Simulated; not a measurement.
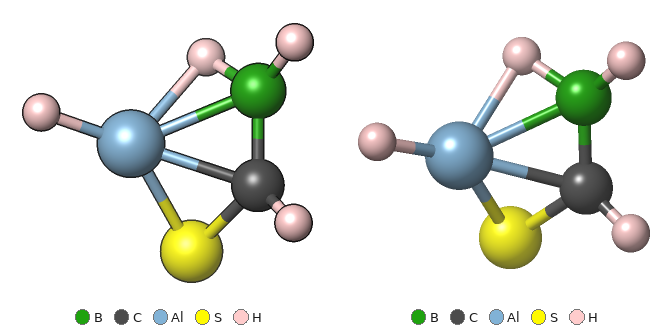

Simulated data, not a measurement (program: the program).

Both panels show the same species.

Describe the molecule.

It has 8 atoms: 1 carbon, 4 hydrogen, 1 aluminium, 1 boron and 1 sulfur (CH₄AlBS). The point group is C1.

The PBE0-D4/def2-TZVP relaxation behind this (8 atoms in its input) took 56 s (wall time) on 2 threads of Arm Neoverse V2. The host was shared, and the program was a development build.
